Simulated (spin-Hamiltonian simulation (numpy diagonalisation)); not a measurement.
# Mo⁵⁺: a simulated EPR spectrum

A spin Hamiltonian for Mo⁵⁺, solved numerically at 9.5 GHz and averaged over a powder, gives this EPR spectrum. It is a simulation with set parameters, not a fit to a sample.

```
                    parameter                   value
              electron spin S                     1/2
              g along x, y, z  1.9321, 1.9321, 1.9074
  A(⁹⁵Mo) along x, y, z (MHz)         66.4, 66.4, 159
                     isotopes                 natural
    microwave frequency (GHz)                     9.5
line width, peak to peak (mT)                     0.4
```

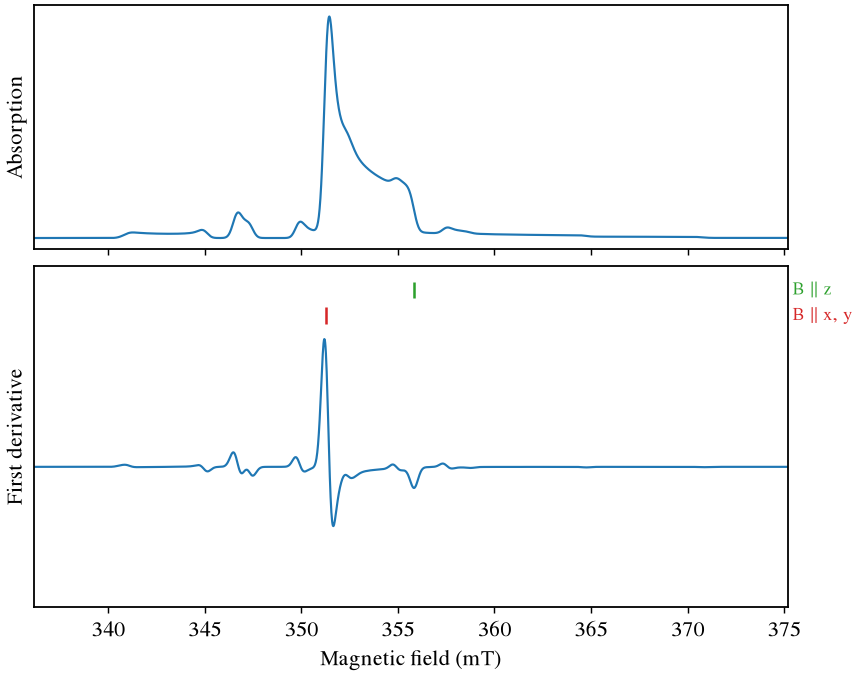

The marks above the curve show where single crystallites absorb with the field along the named axis, hyperfine splitting left out. The main signal is spread out because g depends on direction. It starts near 351.3 mT, where crystallites with the axis of largest g (1.9321) along the field absorb, and ends near 355.9 mT (g = 1.9074). A quarter of molybdenum atoms have a nuclear spin (⁹⁵Mo and ⁹⁷Mo, both 5/2), and the splitting of up to 6.0 mT a step puts their lines on both sides of the strong signal of the rest.
